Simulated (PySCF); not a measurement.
C4H4F4O2: NMR shielding calculation

System: C4H4F4O2.
Method: GIAO PBE0/pcSseg-1 NMR shielding, non-relativistic, gas phase (PySCF 2.14.0).

The geometry comes from this level: GFN2-xTB, MD frame at 250 fs, 300 K. It belongs to a series of runs on one base structure; here: MD frame at 250 fs, 300 K. Figures and captions count atoms from 1; the log counts them from 0 in places.

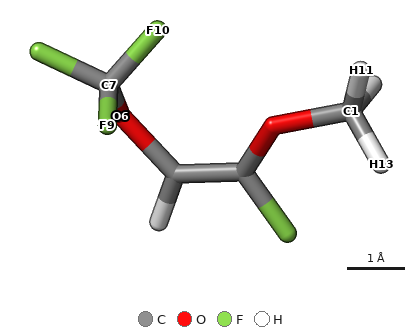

*The structure as given in the input (stick view, seen at a tilt; atoms are numbered from 1 in the order of the input).*

Bond lengths as drawn: C–C 1.33 Å, C–F 1.30 to 1.36 Å, C–H 1.08 to 1.13 Å and C–O 1.34 to 1.41 Å.

Results in brief

| quantity | value |
| --- | --- |
| outcome | converged |
| total energy | −703.822072 hartree |
| HOMO | −7.39 eV |
| LUMO | 0.15 eV |
| dipole moment | 3.30 D |
| isotropic shielding, C | 21.0 to 130.4 ppm |
| isotropic shielding, O | 221.8 to 235.1 ppm |
| isotropic shielding, F | 230.2 to 297.5 ppm |
| isotropic shielding, H | 25.3 to 28.1 ppm |
| hardware | 1 CPU thread, shared host |
| wall time | 53 s |
| peak memory | 0.83 GiB |

Input file
```
{"job": {"kind": "nmr", "xc": "PBE0", "basis": "pcSseg-1", "pop": false}, "charge": 0, "multiplicity": 1}
C     -1.777500    -1.821000    -0.641000
O     -0.860900    -0.901500    -0.138400
C     -0.689300     0.289000    -0.727700
F     -1.862900     0.822900    -1.087100
C      0.359700     1.095300    -0.819600
O      1.677900     0.728800    -0.467500
C      1.853600     0.053300     0.670600
F      3.145100     0.217700     1.058100
F      1.181300     0.338900     1.744500
F      1.671600    -1.250600     0.548000
H     -1.716500    -2.732200     0.023700
H     -1.574100    -2.135400    -1.651100
H     -2.817700    -1.433500    -0.424800
H      0.260900     2.101800    -1.186600
```

The first line tells a small driver script what to run in PySCF; the rest is the geometry in Å.

Run as:
```bash
OMP_NUM_THREADS=1 python <driver script> task.json out
```

The program's output
```
coarse grid: 13344 points
cycle   1  E = -703.4960106267  dE =  1.969e+00  |g| = 1.161e+00  |ddm| = 3.340e+00
cycle   2  E = -703.2910544712  dE =  2.050e-01  |g| = 1.666e+00  |ddm| = 1.323e+00
cycle   3  E = -703.7161365187  dE = -4.251e-01  |g| = 6.886e-02  |ddm| = 7.986e-01
cycle   4  E = -703.7165838139  dE = -4.473e-04  |g| = 4.780e-02  |ddm| = 6.266e-02
cycle   5  E = -703.7169634241  dE = -3.796e-04  |g| = 1.194e-02  |ddm| = 3.329e-02
cycle   6  E = -703.7169863760  dE = -2.295e-05  |g| = 4.414e-03  |ddm| = 1.076e-02
cycle   7  E = -703.7169904883  dE = -4.112e-06  |g| = 8.588e-04  |ddm| = 3.655e-03
final grid: 135152 points
cycle   8  E = -703.8220432689  dE = -4.645e-05  |g| = 1.309e-02  |ddm| = 2.276e-02
cycle   9  E = -703.8220118975  dE =  3.137e-05  |g| = 1.900e-02  |ddm| = 1.689e-02
cycle  10  E = -703.8220720029  dE = -6.011e-05  |g| = 1.161e-03  |ddm| = 1.035e-02
cycle  11  E = -703.8220722638  dE = -2.609e-07  |g| = 2.837e-04  |ddm| = 8.969e-04
cycle  12  E = -703.8220722748  dE = -1.102e-08  |g| = 1.084e-04  |ddm| = 1.920e-04
cycle  13  E = -703.8220722765  dE = -1.680e-09  |g| = 2.533e-05  |ddm| = 7.097e-05
cycle  14  E = -703.8220722766  dE = -1.148e-10  |g| = 8.613e-06  |ddm| = 2.375e-05
```

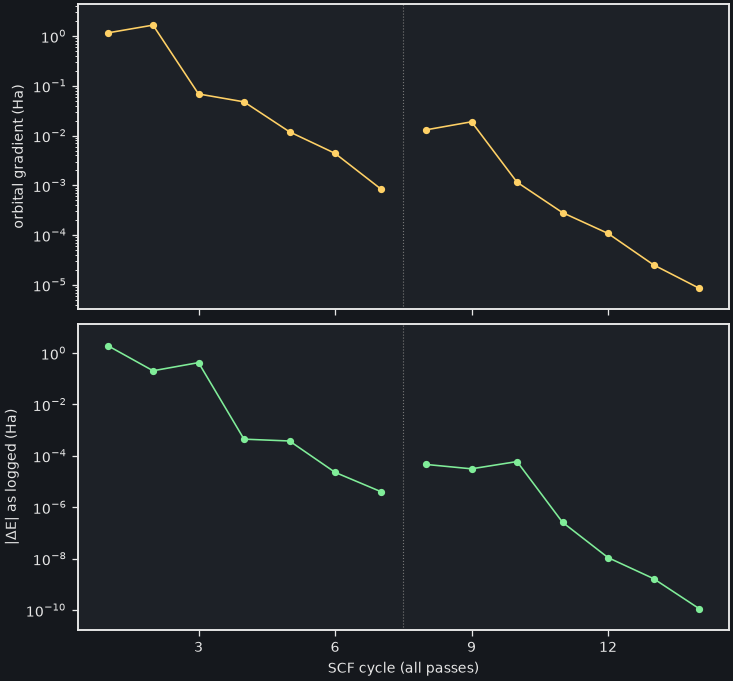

*Convergence of the self-consistent field: orbital gradient and size of the energy change against the SCF cycle. The dotted line marks the change from a coarse to the final integration grid.*

The first 7 cycles use a coarse grid, the final grid takes over at cycle 8, and the field converges after 14 cycles in all.

```
converged SCF energy = -703.8220722766

GIAO shielding tensors (ppm)
atom      isotropic    diamagn.    paramagn.     s11        s22        s33       span
  0 C      130.437     242.267    -111.830    101.613    106.577    183.122     81.509
  1 O      235.071     402.970    -167.899    173.535    242.098    289.580    116.046
  2 C       21.017     252.525    -231.508    -54.097     51.915     65.233    119.330
  3 F      297.530     475.343    -177.813    244.271    309.761    338.559     94.287
  4 C       74.502     250.324    -175.821     15.141    100.515    107.851     92.710
  5 O      221.826     394.683    -172.857    175.781    206.115    283.581    107.800
  6 C       58.290     235.221    -176.931     52.490     54.528     67.852     15.362
  7 F      230.150     467.694    -237.544    152.535    170.191    367.724    215.189
  8 F      256.027     474.633    -218.605    195.778    234.886    337.417    141.639
  9 F      232.720     475.951    -243.231    165.049    197.426    335.684    170.635
 10 H       26.712      27.420      -0.708     22.861     24.989     32.287      9.425
 11 H       28.114      27.714       0.400     24.382     25.233     34.726     10.344
 12 H       26.470      26.912      -0.443     21.926     24.903     32.580     10.653
 13 H       25.287      29.298      -4.011     21.666     25.270     28.925      7.259
```

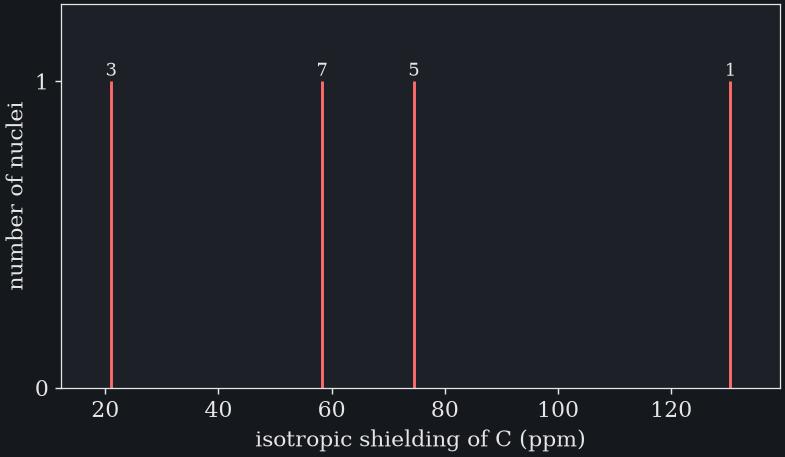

*Isotropic shieldings of the carbon nuclei in this fixed geometry, labelled by atom number; shielding grows to the right, so chemical shift grows to the left.*

The least shielded is C3 (21.0 ppm), the most shielded C1 (130.4 ppm).

Hardware: one thread of AMD EPYC. The machine was shared with other jobs.
